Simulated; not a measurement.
# F started in the widest void in zincblende BAs, 65 atoms, charge −1, part 2 of 3

unnamed code, PAW.

## Step 3: HSE06 on the final geometry

Contents of in.yaml:

```yaml
crystal:
  lattice:
    - [9.535764, 0.000000, 0.000000]
    - [0.000000, 9.535764, 0.000000]
    - [0.000000, 0.000000, 9.535764]
  atoms:
    - { symbol: B, position: [0.999581, 0.999700, 0.999673] }
    - { symbol: B, position: [0.999914, 0.000017, 0.500578] }
    - { symbol: B, position: [0.999381, 0.499701, 0.001105] }
    - { symbol: B, position: [0.999664, 0.499815, 0.499112] }
    - { symbol: B, position: [0.499600, 0.999507, 0.001106] }
    - { symbol: B, position: [0.499771, 0.999739, 0.499104] }
    - { symbol: B, position: [0.499519, 0.499617, 0.005632] }
    - { symbol: B, position: [0.499721, 0.499801, 0.494267] }
    - { symbol: B, position: [0.250000, 0.250129, 0.999870] }
    - { symbol: B, position: [0.247695, 0.247738, 0.498110] }
    - { symbol: B, position: [0.246469, 0.752534, 0.002907] }
    - { symbol: B, position: [0.249997, 0.749481, 0.500509] }
    - { symbol: B, position: [0.752445, 0.246548, 0.002859] }
    - { symbol: B, position: [0.749366, 0.250116, 0.500497] }
    - { symbol: B, position: [0.749178, 0.749313, 0.999701] }
    - { symbol: B, position: [0.752440, 0.752485, 0.496917] }
    - { symbol: B, position: [0.250125, 0.000014, 0.250397] }
    - { symbol: B, position: [0.248648, 0.999766, 0.750217] }
    - { symbol: B, position: [0.248645, 0.499846, 0.250139] }
    - { symbol: B, position: [0.243765, 0.499787, 0.750168] }
    - { symbol: B, position: [0.749226, 0.999691, 0.250070] }
    - { symbol: B, position: [0.750637, 0.999481, 0.750043] }
    - { symbol: B, position: [0.750640, 0.499658, 0.249863] }
    - { symbol: B, position: [0.755121, 0.499611, 0.749988] }
    - { symbol: B, position: [0.999915, 0.250205, 0.250397] }
    - { symbol: B, position: [0.999666, 0.248732, 0.750191] }
    - { symbol: B, position: [0.999582, 0.749297, 0.250078] }
    - { symbol: B, position: [0.999379, 0.750725, 0.750075] }
    - { symbol: B, position: [0.499771, 0.248730, 0.250112] }
    - { symbol: B, position: [0.499721, 0.243895, 0.750181] }
    - { symbol: B, position: [0.499593, 0.750729, 0.249884] }
    - { symbol: B, position: [0.499519, 0.755259, 0.749990] }
    - { symbol: As, position: [0.125016, 0.125104, 0.125291] }
    - { symbol: As, position: [0.124735, 0.124803, 0.625022] }
    - { symbol: As, position: [0.124141, 0.625164, 0.125861] }
    - { symbol: As, position: [0.123134, 0.625254, 0.625196] }
    - { symbol: As, position: [0.625090, 0.124226, 0.125850] }
    - { symbol: As, position: [0.625174, 0.123261, 0.625193] }
    - { symbol: As, position: [0.624950, 0.625022, 0.126656] }
    - { symbol: As, position: [0.628877, 0.628937, 0.620965] }
    - { symbol: As, position: [0.374719, 0.374797, 0.127023] }
    - { symbol: As, position: [0.371793, 0.371840, 0.622217] }
    - { symbol: As, position: [0.374330, 0.875510, 0.125881] }
    - { symbol: As, position: [0.374717, 0.876645, 0.625168] }
    - { symbol: As, position: [0.875421, 0.374400, 0.125874] }
    - { symbol: As, position: [0.876525, 0.374797, 0.625172] }
    - { symbol: As, position: [0.874606, 0.874695, 0.125072] }
    - { symbol: As, position: [0.875421, 0.875496, 0.624780] }
    - { symbol: As, position: [0.374608, 0.124809, 0.375185] }
    - { symbol: As, position: [0.374732, 0.123269, 0.875649] }
    - { symbol: As, position: [0.374733, 0.625269, 0.373646] }
    - { symbol: As, position: [0.370502, 0.628956, 0.879331] }
    - { symbol: As, position: [0.874808, 0.125123, 0.375496] }
    - { symbol: As, position: [0.875392, 0.124228, 0.875500] }
    - { symbol: As, position: [0.875391, 0.625124, 0.374604] }
    - { symbol: As, position: [0.876135, 0.625040, 0.875417] }
    - { symbol: As, position: [0.124736, 0.374654, 0.375181] }
    - { symbol: As, position: [0.123136, 0.374818, 0.875638] }
    - { symbol: As, position: [0.125018, 0.874907, 0.375486] }
    - { symbol: As, position: [0.124141, 0.875485, 0.875538] }
    - { symbol: As, position: [0.625176, 0.374816, 0.373639] }
    - { symbol: As, position: [0.628879, 0.370592, 0.879311] }
    - { symbol: As, position: [0.625085, 0.875471, 0.374598] }
    - { symbol: As, position: [0.624953, 0.876270, 0.875406] }
    - { symbol: F, position: [0.500848, 0.501041, 0.751404] }
  symmetry: { detect: false }
kpoints:
  mp_grid: { grid: [1, 1, 1], shift: [0.25, 0.25, 0.25] }
hamiltonian:
  xc: hse06
total_charge: -1
scf:
  occupations: { method: fermi_dirac, width: 0.01 }
output:
  forces: true
  eigenvalues: true
  populations: true
  charged_corrections: { epsilon: 9.8 }
  eigenstates: { kpoints: [[0.25, 0.25, 0.25]], e_range: [-6.0, 6.0], localisation: true }
```

On the command line:

```
$ dft run in.yaml --threads 8 --pin off --max-ram 118750MiB --runs-dir r --events-out ev --progress --plain --backend cuda --devices 0, --max-vram 170GiB
```

The program printed:

```text
Pseudopotentials: kind: paw
Functional definition: HSE06
  parameter a = 0.25
  parameter omega = 0.11/bohr
  exchange = pbe_x - a*pbe_x_sr(omega) + a*exact_x_sr(omega)
  correlation = pbe_c
Crystal: 65 atoms, lattice volume = 867.095 Å³
Basis set: ecut = 420 eV, 16879 PW (Γ), exchange–correlation on 128×128×128 points (8 copies of the dense FFT grid, shifted against one another)
Bands: 357, of which v1, the nominal top of the filled ones, is band 292 counted from 1 (291 counted from 0)
Symmetry: 1 space group operations
k-points: 1
Non-local potential: B, projectors of the file, l = 0: 2, l = 1: 2, l = 2: 1
Non-local potential: As, projectors of the file, l = 0: 2, l = 1: 2, l = 2: 3, l = 3: 1
Non-local potential: F, projectors of the file, l = 0: 2, l = 1: 2, l = 2: 1
PAW form: soft (Blöchl's): semilocal exchange-correlation on the pseudo side does not see the compensation charge
PAW frozen core: B, regenerated for the run's functional, and the local potential with it (the file was generated under x = pbe(κ = 0.804, μ = 0.2195149727645171), c = pbe(β = 0.06672455060314922))
PAW frozen core: As, regenerated for the run's functional, and the local potential with it (the file was generated under x = pbe(κ = 0.804, μ = 0.2195149727645171), c = pbe(β = 0.06672455060314922))
PAW frozen core: F, regenerated for the run's functional, and the local potential with it (the file was generated under x = pbe(κ = 0.804, μ = 0.2195149727645171), c = pbe(β = 0.06672455060314922))
PAW one-centre angular grid: B, 110 points (default); XC on 64 Gauss nodes
PAW one-centre angular grid: As, 590 points (default); XC on 64 Gauss nodes
PAW one-centre angular grid: F, 110 points (default); XC on 64 Gauss nodes
Initial density: superposition of atomic densities (neutral atoms scaled as one to the charged cell's electrons: chi_scale 0, normalization atom), corrected by the library's trained network
Initial wavefunctions: pseudopotential atomic-orbital guess
Functional: x = pbe(κ = 0.804, μ = 0.2195149727645171), c = pbe(β = 0.06672455060314922), warm-up for x = pbe(κ = 0.804, μ = 0.2195149727645171) + 0.25 (exact − pbe) at short range (hse, ω = 0.20786987370883472 Å⁻¹), c = pbe(β = 0.06672455060314922); HSE06 as pw.x's `hse` composes it (authors' and Libxc's form: `xc: wpbeh`)
SCF iter   1: F=—  HF=-161179.762494 eV  |F-HF|=—  |Δ(HF+E_count)|=         —  Δρ=6.01e-3  dr2=2.80e-1  ethr=1.77e-3  ⟨swp⟩=7.0  Hψ=1439  notcnv=0
preconditioner: auto → none  [insulator: Δε(μ)=2.006 eV  Ē_g=10.550 eV  σ=0.010 eV  W_gap=1.00  n_scr=250 (ndim 8)  ℏωp=20.4 eV  f_vac=0.001  D(μ)=0.00/eV (n_scr^D=0)]
iter 2 solved again at ethr=4.77e-6 eV; its pass at ethr=4.79e-5 eV (dr2=2.79e-2 eV) is discarded
SCF iter   2: F=—  HF=-161179.662925 eV  |F-HF|=—  |Δ(HF+E_count)|=   9.96e-2  Δρ=2.35e-3  dr2=2.69e-2  ethr=4.77e-6  ⟨swp⟩=12.0  Hψ=1951  notcnv=0  defer=8
[... 2 lines left out ...]
SCF 1 stopped early in 4 iterations: F = -161179.651896 eV  dr2 = 1.18e-4
Initial density: handed on by an earlier stage of this run
Initial wavefunctions: those handed on with the density
Functional: x = pbe(κ = 0.804, μ = 0.2195149727645171) + 0.25 (exact − pbe) at short range (hse, ω = 0.20786987370883472 Å⁻¹), c = pbe(β = 0.06672455060314922); HSE06 as pw.x's `hse` composes it (authors' and Libxc's form: `xc: wpbeh`)
[... 1 line left out ...]
Frozen-core exchange: fock
[... 10 lines left out ...]
SCF 2 stopped early in 9 iterations: F = -161224.168225 eV  dr2 = 1.39e-5
  Residual-converged pass: ⟨swp⟩=3.0  Hψ=687  notcnv=0  max |occ|·‖R‖ = 6.4e-6 eV (tolerance 6.7e-6 eV)  dr2=1.39e-5  dr2_onsite=5.49e-7  max |Δocc| = 0.0e0
hybrid outer 1: dexx = +1.602e-1 eV, tail = 7.96e-4 eV
[... 4 lines left out ...]
SCF iter   4: F=—  HF=-161224.173120 eV  |F-HF|=—  |Δ(HF+E_count)|=   1.40e-7  Δρ=3.79e-6  dr2=1.54e-7  ethr=1.49e-10  ⟨swp⟩=5.0  Hψ=728  notcnv=0
SCF iter   5: F=—  HF=-161224.173121 eV  |F-HF|=—  |Δ(HF+E_count)|=   1.05e-6  Δρ=2.26e-6  dr2=5.44e-8  ethr=1.44e-11  ⟨swp⟩=7.0  Hψ=1280  notcnv=0  defer=5
[... 53 lines left out ...]
  atom  22  B     -0.00731091     0.00147855    -0.00131903
  atom  23  B     -0.00759348    -0.00062435     0.00109523
  atom  24  B      0.01547650    -0.00373907    -0.00425124
  atom  25  B     -0.00243480    -0.00154901    -0.00477057
  atom  26  B     -0.00147609     0.00329611    -0.00421022
  atom  27  B      0.00051646    -0.00057723    -0.00331284
  atom  28  B      0.00223394    -0.00802849    -0.00202578
  atom  29  B     -0.00494640     0.00371637     0.00113308
  atom  30  B      0.00052708    -0.00162066     0.00003708
  atom  31  B     -0.00073668    -0.00861146    -0.00132393
  atom  32  B     -0.00212588     0.00999446    -0.00402961
  atom  33  As     0.00198263     0.00323984     0.00327184
  atom  34  As    -0.00585778    -0.00330022     0.00458132
  atom  35  As    -0.00348390     0.00583308     0.00587905
  atom  36  As     0.00052165     0.00060830     0.00135386
  atom  37  As     0.00514098    -0.00149868     0.00482149
  atom  38  As    -0.00069711    -0.00388845     0.00086393
  atom  39  As    -0.00042655     0.00369203     0.00780757
  atom  40  As    -0.06901074    -0.06163850     0.07804211
  atom  41  As    -0.00079759     0.00234955     0.00758030
  atom  42  As     0.05814016     0.06586316     0.06586500
  atom  43  As    -0.00100913     0.00696612     0.00786049
  atom  44  As    -0.00051813     0.00784645     0.00287798
  atom  45  As     0.00596273    -0.00046840     0.00643658
  atom  46  As     0.01070928     0.00137812     0.00217929
  atom  47  As     0.00325062     0.00410075     0.00435411
  atom  48  As     0.00527339     0.00659110    -0.00142224
  atom  49  As     0.00234215    -0.00717015    -0.00765764
  atom  50  As    -0.00199807    -0.00002387     0.00017962
  atom  51  As    -0.00263599     0.00041905    -0.00022382
  atom  52  As     0.07374515    -0.06384488    -0.06402594
  atom  53  As     0.00338582     0.00172577     0.00264756
  atom  54  As     0.00697533    -0.00388408     0.00673711
  atom  55  As     0.00709983     0.00666834    -0.00378985
  atom  56  As     0.00882109     0.00293243     0.00337003
  atom  57  As    -0.00609867     0.00384884    -0.00379509
  atom  58  As     0.00040332     0.00061173     0.00032578
  atom  59  As     0.00173570     0.00337390     0.00283675
  atom  60  As    -0.00353196     0.00607339     0.00532920
  atom  61  As    -0.00089639    -0.00015973    -0.00361606
  atom  62  As    -0.06951281     0.07820883    -0.06147630
  atom  63  As     0.00537042     0.00563052    -0.00119849
  atom  64  As    -0.00076050     0.00828408     0.00340551
  atom  65  F     -0.01742927    -0.02351973    -0.02247863
  max |Σ_I F_I| component: 3.71e-4 eV/Å
--- Charged-cell corrections in eV (Makov–Payne, q = -1.000 e, ε = 9.800) ---
  F (periodic)     = -161224.173121  (uncorrected; the corrections below are reported, never added to it)
  E_corr1          = +0.218597  (monopole, q²α_M/2εL)
  F Makov-Payne    = -161223.954523  (F + E_corr1; no measured alignment; for a localised charge, not one spread in a band: unchecked)
--- Band table (eV) ---
[... 1 line left out ...]
--- Löwdin populations: 65 sites ---
  site symbol       q [e]
     0      B      3.6154
     1      B      3.6150
     2      B      3.6176
     3      B      3.6180
     4      B      3.6176
     5      B      3.6180
     6      B      3.5665
     7      B      3.5758
     8      B      3.6088
     9      B      3.6663
    10      B      3.6691
    11      B      3.6088
    12      B      3.6690
    13      B      3.6089
    14      B      3.6079
    15      B      3.6690
    16      B      3.6150
    17      B      3.6179
    18      B      3.6180
    19      B      3.5756
    20      B      3.6154
    21      B      3.6176
    22      B      3.6176
    23      B      3.5667
    24      B      3.6150
    25      B      3.6180
    26      B      3.6154
    27      B      3.6176
    28      B      3.6180
    29      B      3.5758
    30      B      3.6176
    31      B      3.5665
    32     As     14.3738
    33     As     14.3614
    34     As     14.3617
    35     As     14.3638
    36     As     14.3616
    37     As     14.3638
    38     As     14.3645
    39     As     14.3005
    40     As     14.3634
    41     As     14.2924
    42     As     14.3617
    43     As     14.3634
    44     As     14.3617
    45     As     14.3634
    46     As     14.3743
    47     As     14.3617
    48     As     14.3614
    49     As     14.3639
    50     As     14.3638
    51     As     14.3004
    52     As     14.3737
    53     As     14.3616
    54     As     14.3616
    55     As     14.3646
    56     As     14.3614
    57     As     14.3638
    58     As     14.3738
    59     As     14.3617
    60     As     14.3637
    61     As     14.3006
    62     As     14.3616
    63     As     14.3645
    64      F      7.5839
  spilling = 0.002365 (of n_electrons = 584.000000)
```

It took 16 s on 1 × NVIDIA GB200 with 8 threads of Arm Neoverse-V2, shared host; peak host memory 3.4 GiB.

Top filled level 10.431 eV, lowest empty level 13.197 eV: 2.77 eV apart at the single k point (¼, ¼, ¼).

The states next to the gap (eigenstates.tsv), from the top filled level:

```csv
level (eV),spin,filling,atoms sharing it,main element,its share,largest atom
0.00,both,2.00,63.5,B,0.55,–
0.00,both,2.00,63.5,B,0.55,–
2.77,both,0.00,62.1,B,0.52,–
2.77,both,0.00,62.1,B,0.52,–
2.86,both,0.00,58.9,B,0.52,–
3.23,both,0.00,64.0,B,0.53,–
3.23,both,0.00,64.0,B,0.53,–
3.32,both,0.00,61.7,B,0.54,–
```

On these atoms HSE06 leaves forces up to 0.12 eV/Å (on As62), as they were relaxed at another level of theory (and may have been on other k points).

## Step 4: Elastic band between the two sites

in.yaml: that of step 3 with these lines changed.

```diff
@@ -75,3 +75,3 @@
 hamiltonian:
-  xc: hse06
+  xc: pbesol
 total_charge: -1
@@ -79,7 +79,72 @@
   occupations: { method: fermi_dirac, width: 0.01 }
-output:
-  forces: true
-  eigenvalues: true
-  populations: true
-  charged_corrections: { epsilon: 9.8 }
-  eigenstates: { kpoints: [[0.25, 0.25, 0.25]], e_range: [-6.0, 6.0], localisation: true }
+neb:
+  images: 5
+  f_tol: 0.06
+  max_iterations: 90
+  relax_end_points: true
+  final_atoms:
+    - { symbol: B, position: [0.999581, 0.999700, 0.999673] }
+    - { symbol: B, position: [0.999914, 0.000017, 0.500578] }
+    - { symbol: B, position: [0.999381, 0.499701, 0.001105] }
+    - { symbol: B, position: [0.999664, 0.499815, 0.499112] }
+    - { symbol: B, position: [0.499600, 0.999507, 0.001106] }
+    - { symbol: B, position: [0.499771, 0.999739, 0.499104] }
+    - { symbol: B, position: [0.499519, 0.499617, 0.005632] }
+    - { symbol: B, position: [0.499721, 0.499801, 0.494267] }
+    - { symbol: B, position: [0.250000, 0.250129, 0.999870] }
+    - { symbol: B, position: [0.247695, 0.247738, 0.498110] }
+    - { symbol: B, position: [0.246469, 0.752534, 0.002907] }
+    - { symbol: B, position: [0.249997, 0.749481, 0.500509] }
+    - { symbol: B, position: [0.752445, 0.246548, 0.002859] }
+    - { symbol: B, position: [0.749366, 0.250116, 0.500497] }
+    - { symbol: B, position: [0.749178, 0.749313, 0.999701] }
+    - { symbol: B, position: [0.752440, 0.752485, 0.496917] }
+    - { symbol: B, position: [0.250125, 0.000014, 0.250397] }
+    - { symbol: B, position: [0.248648, 0.999766, 0.750217] }
+    - { symbol: B, position: [0.248645, 0.499846, 0.250139] }
+    - { symbol: B, position: [0.243765, 0.499787, 0.750168] }
+    - { symbol: B, position: [0.749226, 0.999691, 0.250070] }
+    - { symbol: B, position: [0.750637, 0.999481, 0.750043] }
+    - { symbol: B, position: [0.750640, 0.499658, 0.249863] }
+    - { symbol: B, position: [0.755121, 0.499611, 0.749988] }
+    - { symbol: B, position: [0.999915, 0.250205, 0.250397] }
+    - { symbol: B, position: [0.999666, 0.248732, 0.750191] }
+    - { symbol: B, position: [0.999582, 0.749297, 0.250078] }
+    - { symbol: B, position: [0.999379, 0.750725, 0.750075] }
+    - { symbol: B, position: [0.499771, 0.248730, 0.250112] }
+    - { symbol: B, position: [0.499721, 0.243895, 0.750181] }
+    - { symbol: B, position: [0.499593, 0.750729, 0.249884] }
+    - { symbol: B, position: [0.499519, 0.755259, 0.749990] }
+    - { symbol: As, position: [0.125016, 0.125104, 0.125291] }
+    - { symbol: As, position: [0.124735, 0.124803, 0.625022] }
+    - { symbol: As, position: [0.124141, 0.625164, 0.125861] }
+    - { symbol: As, position: [0.123134, 0.625254, 0.625196] }
+    - { symbol: As, position: [0.625090, 0.124226, 0.125850] }
+    - { symbol: As, position: [0.625174, 0.123261, 0.625193] }
+    - { symbol: As, position: [0.624950, 0.625022, 0.126656] }
+    - { symbol: As, position: [0.628877, 0.628937, 0.620965] }
+    - { symbol: As, position: [0.374719, 0.374797, 0.127023] }
+    - { symbol: As, position: [0.371793, 0.371840, 0.622217] }
+    - { symbol: As, position: [0.374330, 0.875510, 0.125881] }
+    - { symbol: As, position: [0.374717, 0.876645, 0.625168] }
+    - { symbol: As, position: [0.875421, 0.374400, 0.125874] }
+    - { symbol: As, position: [0.876525, 0.374797, 0.625172] }
+    - { symbol: As, position: [0.874606, 0.874695, 0.125072] }
+    - { symbol: As, position: [0.875421, 0.875496, 0.624780] }
+    - { symbol: As, position: [0.374608, 0.124809, 0.375185] }
+    - { symbol: As, position: [0.374732, 0.123269, 0.875649] }
+    - { symbol: As, position: [0.374733, 0.625269, 0.373646] }
+    - { symbol: As, position: [0.370502, 0.628956, 0.879331] }
+    - { symbol: As, position: [0.874808, 0.125123, 0.375496] }
+    - { symbol: As, position: [0.875392, 0.124228, 0.875500] }
+    - { symbol: As, position: [0.875391, 0.625124, 0.374604] }
+    - { symbol: As, position: [0.876135, 0.625040, 0.875417] }
+    - { symbol: As, position: [0.124736, 0.374654, 0.375181] }
+    - { symbol: As, position: [0.123136, 0.374818, 0.875638] }
+    - { symbol: As, position: [0.125018, 0.874907, 0.375486] }
+    - { symbol: As, position: [0.124141, 0.875485, 0.875538] }
+    - { symbol: As, position: [0.625176, 0.374816, 0.373639] }
+    - { symbol: As, position: [0.628879, 0.370592, 0.879311] }
+    - { symbol: As, position: [0.625085, 0.875471, 0.374598] }
+    - { symbol: As, position: [0.624953, 0.876270, 0.875406] }
+    - { symbol: F, position: [0.625848, 0.376041, 0.626404] }
```

On the command line:

```
$ dft run in.yaml --threads 8 --pin off --max-ram 118750MiB --runs-dir r --events-out ev --progress --plain --backend cuda --devices 0, --max-vram 170GiB
```

The log of this run was not kept. Its report gave:

```
                           item             value
                    plane waves             16879
                       k points                 1
                          bands               357
                      electrons               584
SCF iterations of the last step                 6
               free energy (eV)      -159688.6392
        E at zero smearing (eV)      -159688.6392
              Fermi energy (eV)            11.890
           largest force (eV/Å)  0.049 on atom 65
```

Run time: 59 s. Hardware: 1 × NVIDIA GB200 with 8 threads of Arm Neoverse-V2, shared host; peak host memory 2.5 GiB.

Images of the final band:

```
image  path (Å)  energy (eV)  F65: x      y  z (Å)
    0      0.00        0.000   4.776  4.778  7.165
    1      0.38        0.232   4.951  4.605  6.993
    2      0.75        0.751   5.167  4.398  6.786
    3      1.13        1.029   5.390  4.186  6.573
    4      1.50        0.764   5.603  3.976  6.363
    5      1.87        0.272   5.806  3.772  6.160
    6      2.24        0.048   5.973  3.589  5.976
```

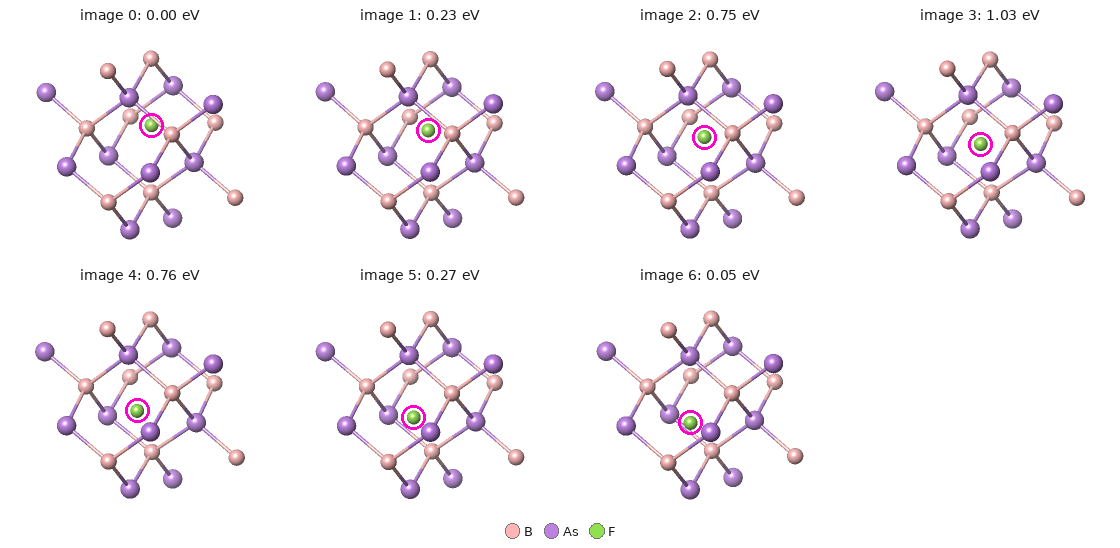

The atoms about the path in each image; F65 is ringed.

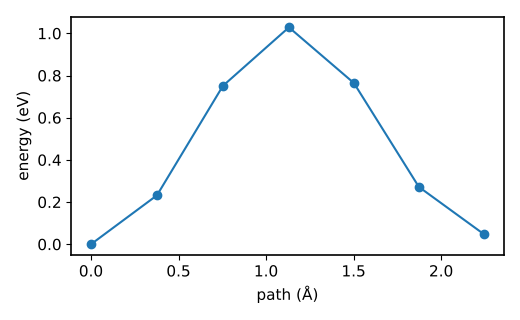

Energy along the path.

At the highest image the nearest atoms to F65 are B24 at 2.02 Å, B30 at 2.11 Å, B8 at 2.11 Å, As62 at 2.12 Å, As40 at 2.12 Å.

The barrier read from these images is 1.03 eV, at the single k point (¼, ¼, ¼) in a cell of 65 atoms; the order of the top was left open.

(Continued in part 3 of 3.)
